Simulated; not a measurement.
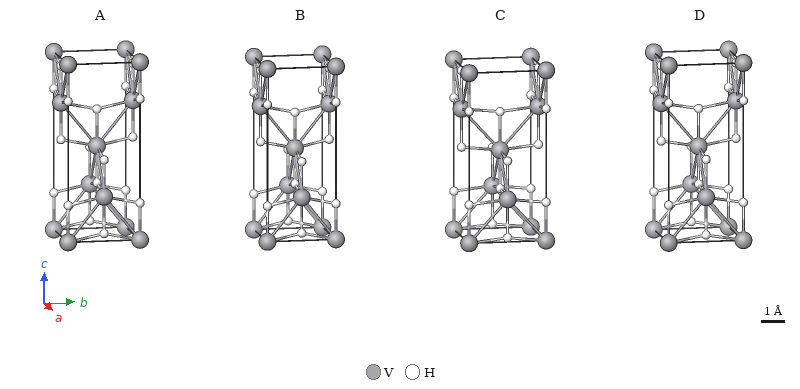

4 geometries from one relaxation of a crystal of VH₂ (built on the anatase_141 type) (coarse preliminary run), in shuffled order. Style: ball-and-stick. Shown: the conventional cell (2 times the calculation's cell), slightly off an axis. Lengths and directions refer to the drawn axes.

Case: anatase type (I4_1/amd, No. 141).

All numbers below come from an electronic-structure code, DFT PBE, scalar-relativistic, plane waves, PAW. Set-up: plane-wave cutoff 420 eV; k-point mesh 8 × 8 × 8; occupations gaussian; smearing width 0.1 eV; no spin polarisation; cell and atoms relaxed; force threshold 0.04 eV/Å; at most 70 steps.

> Order the frames from highest to lowest energy.

B, A, D, C. They are steps 0, 1, 2, 8, at +188 meV per atom, +51.0 meV per atom, +15.2 meV per atom relative to the last. The largest moves relative to the cell, 0.15 Å, are those of H atoms. V stays in place. Cell: a = b 3.165 → 3.556 Å (+12.3 %), c 7.956 → 7.833 Å (−1.6 %). Volume +24.2 %. Some distances before and after: H–V 1.620 → 1.788 Å, H–V 1.644 → 1.765 Å, V–V 2.542 → 2.645 Å. Bond angles that change, for instance: V–H–V 155.4° → 167.6°, V–H–V 102.3° → 96.2°. The space group stays I4_1/amd (No. 141). The energy falls by 188 meV per atom in 6 accepted moves (8 points after the start). Largest force component: 0.27 eV/Å at the start, 0.00056 eV/Å at the end. The pressure goes from 38.19 to 0.07 GPa. At 2 points the geometry stayed and the basis and grid were re-selected for the new cell (energy shift of 7.9 meV per atom at most each time).

Run time: the PBE cell relaxation behind this (6 atoms in its input) needed 32 s of wall time on one thread of Arm Neoverse V1, with a peak memory of 0.35 GiB. Command: `dft run input.yaml --threads 1 --pin off --max-ram 2560MiB --backend cpu --events-out ev --progress --plain --runs-dir out`. The host was shared with other jobs. The program was a development build.
